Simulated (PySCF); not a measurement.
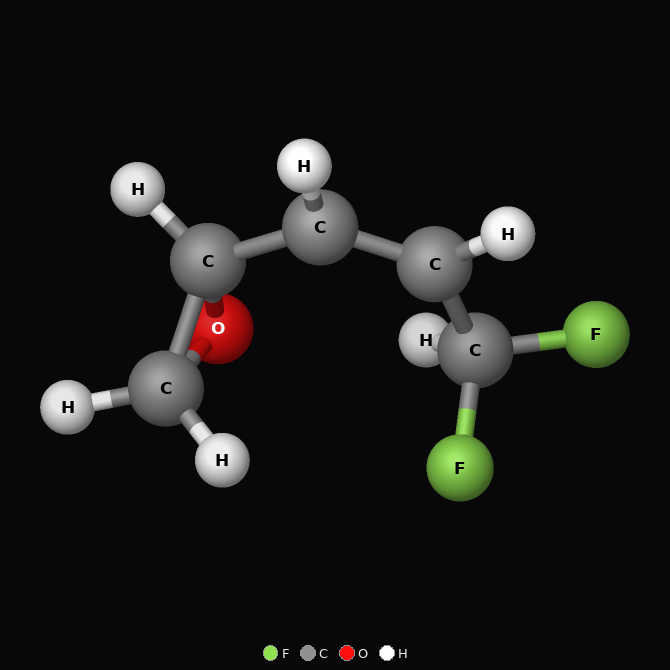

The geometry was computed by an optimisation with PBE0-D3(BJ)/def2-SVP. No frequency run is at hand to confirm it as a minimum.

Q: What is the molecular formula?

A: C₅H₆F₂O, 14 atoms: 5 carbon, 6 hydrogen, 2 fluorine and 1 oxygen.

Q: Describe its rings.

A: Independent rings (smallest set): 1 of 3 members.

Q: Name functional groups in it.

A: Among them: ether, alkene, C–F bond.

Q: Write the SMILES.

A: FC(F)/C=C\[C@@H]1CO1

Q: Give the symmetry (Schoenflies symbol).

A: C1.

Cost: the PBE0-D3(BJ)/def2-SVP geometry optimisation behind this (14 atoms in its input) took 82 s of wall time on one thread of Intel Xeon Platinum 8488C, with a peak memory of 0.65 GiB. The host was shared with other jobs.
